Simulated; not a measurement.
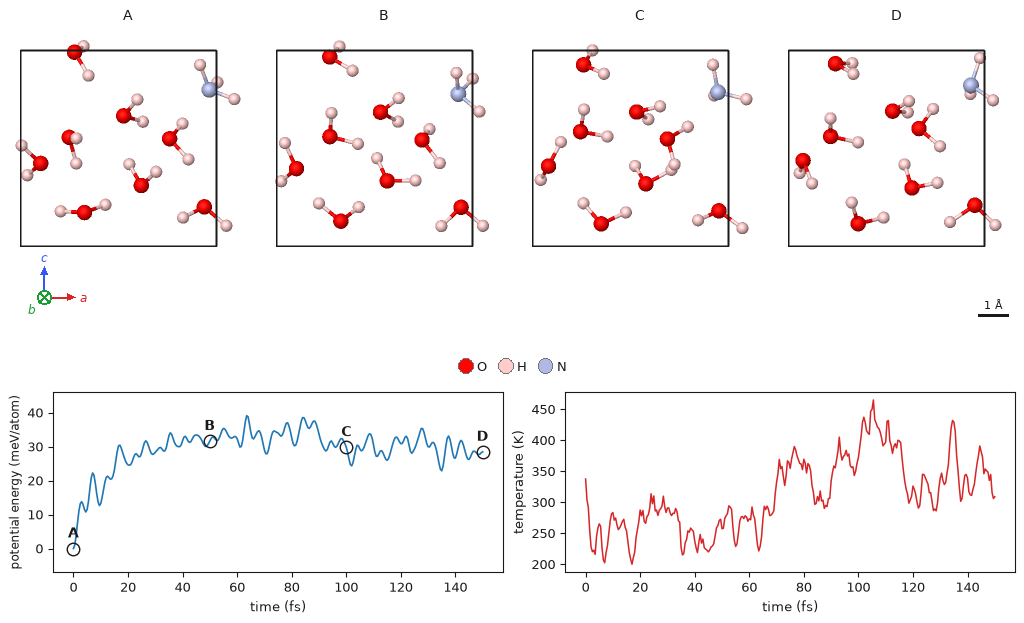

First-principles dynamics of a periodic cell with 8 H2O + 1 NH3 at 0.872 g/cm³, 150 fs long. Frames (A at 0 fs, B at 50 fs, C at 100 fs, D at 150 fs) and the history of the run. The picture is a ball-and-stick view of the simulation cell, seen along the b axis. Atoms that leave the cell re-enter on the other side.

Computed with an electronic-structure code, DFT PBE-D3(BJ), scalar-relativistic, plane waves, PAW. Set-up: plane-wave cutoff 420 eV; k-point mesh 1 × 1 × 1; Fermi-Dirac smearing 0.05 eV; Langevin thermostat (NVT); set temperature 350 K; time step 0.5 fs; friction 0.02 per fs.

Input file:
```yaml
crystal:
  lattice:
    - [6.745264, 0.0, 0.0]
    - [0.0, 6.745264, 0.0]
    - [0.0, 0.0, 6.745264]
  atoms:
    - { symbol: O, position: [0.75687928, 0.97713956, 0.54562084] }
    - { symbol: H, position: [0.82254454, 1.08513655, 0.62290856] }
    - { symbol: H, position: [0.85274281, 0.94394729, 0.4403917] }
    - { symbol: O, position: [0.52238168, 0.68197132, 0.66241629] }
    - { symbol: H, position: [0.59211411, 0.5874092, 0.74606889] }
    - { symbol: H, position: [0.62026953, 0.79027954, 0.63260251] }
    - { symbol: O, position: [0.93408455, 0.81973837, 0.19780401] }
    - { symbol: H, position: [1.04643951, 0.81350791, 0.10146152] }
    - { symbol: H, position: [0.82546913, 0.74252448, 0.14310925] }
    - { symbol: O, position: [0.24454966, 0.05331329, 0.55259475] }
    - { symbol: H, position: [0.28040577, 0.10297954, 0.41928579] }
    - { symbol: H, position: [0.28110973, -0.08778501, 0.54761475] }
    - { symbol: O, position: [0.32230172, 0.20759538, 0.16874872] }
    - { symbol: H, position: [0.42882827, 0.3020412, 0.20863527] }
    - { symbol: H, position: [0.20112416, 0.28943767, 0.17536308] }
    - { symbol: O, position: [0.61234679, 0.45359362, 0.30688323] }
    - { symbol: H, position: [0.55113499, 0.5309984, 0.41571815] }
    - { symbol: H, position: [0.68837048, 0.35258216, 0.37681074] }
    - { symbol: O, position: [0.09898246, 0.50810833, 0.41961066] }
    - { symbol: H, position: [0.03063214, 0.62247395, 0.35923658] }
    - { symbol: H, position: [0.00152, 0.45309975, 0.51099184] }
    - { symbol: O, position: [0.27174301, 0.83052512, -0.01257136] }
    - { symbol: H, position: [0.31757649, 0.96529769, 0.01795417] }
    - { symbol: H, position: [0.34301811, 0.78766862, -0.1321756] }
    - { symbol: "N", position: [0.96008087, 0.2676894, 0.79574457] }
    - { symbol: H, position: [0.91227186, 0.19960933, 0.92255273] }
    - { symbol: H, position: [1.08734774, 0.19669153, 0.74786764] }
    - { symbol: H, position: [1.00066532, 0.40880242, 0.83361252] }
basis:
  ecutwfc: 420.0
kpoints:
  mp_grid: { grid: [1, 1, 1] }
hamiltonian:
  xc: pbe
  dispersion: d3bj
scf:
  occupations: { method: fermi_dirac, width: 0.05 }
  lower_state_search: "off"
md:
  timestep: 0.5
  n_steps: 300
  ensemble: nvt_langevin
  temperature: 350.0
  initial_velocities: maxwell_boltzmann
  seed: 467596
  friction: 0.02
```

Command:
```bash
dft run input.yaml --threads 1 --pin off --max-ram 3072MiB --backend cpu --events-out ev --progress --plain --runs-dir out
```

Question: What do the frames and curves show?

Answer: The mean temperature in the second half is 356 K (standard deviation 42 K). The potential energy in the second half lies on average 30.8 meV per atom above the first frame. Root-mean-square distances from the starting positions over the second half, with the common drift of all atoms taken out: H 0.65 Å, O 0.39 Å, N 0.19 Å. The heavy atoms stay within a fraction of a molecule's size of their starting places, while the hydrogen atoms travel further, as molecules turn; so short a run doesn't tell a liquid from a solid.

Limits of the set-up: the periodic images lie only 6.7 Å apart, so the values are limited by the cell's size.

The run took 7.9 min on 1 thread of Arm Neoverse V1 (shared host), peak memory 0.36 GiB.
